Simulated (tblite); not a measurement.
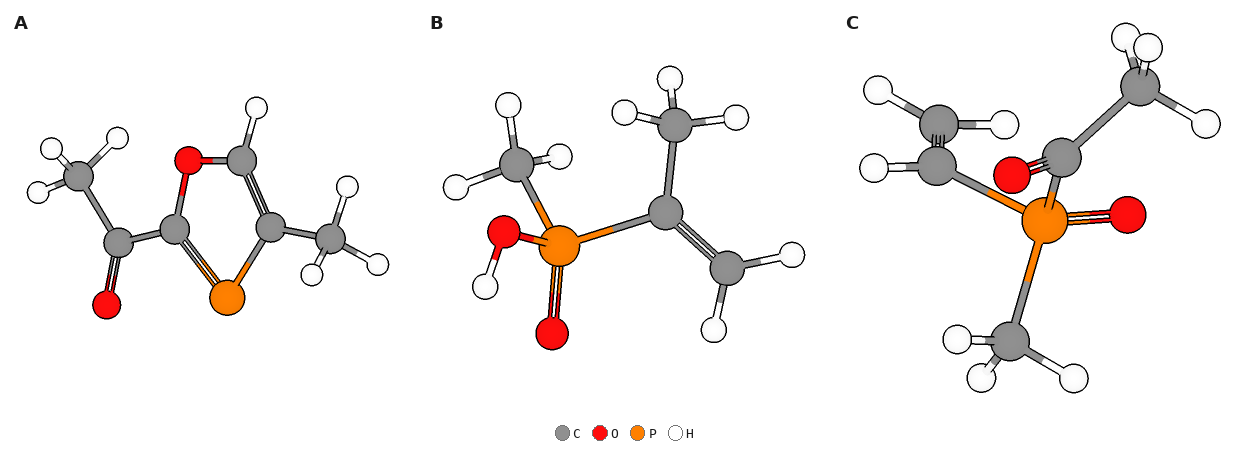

Simulated data, not a measurement (program: tblite).

### Which panel belongs to which SMILES?
(1) C=C(C)[P@@](C)(=O)O
(2) CC(=O)c1occ(C)p1
(3) C=C[P@@](C)(=O)C(C)=O

A is (2), B is (1), C is (3).
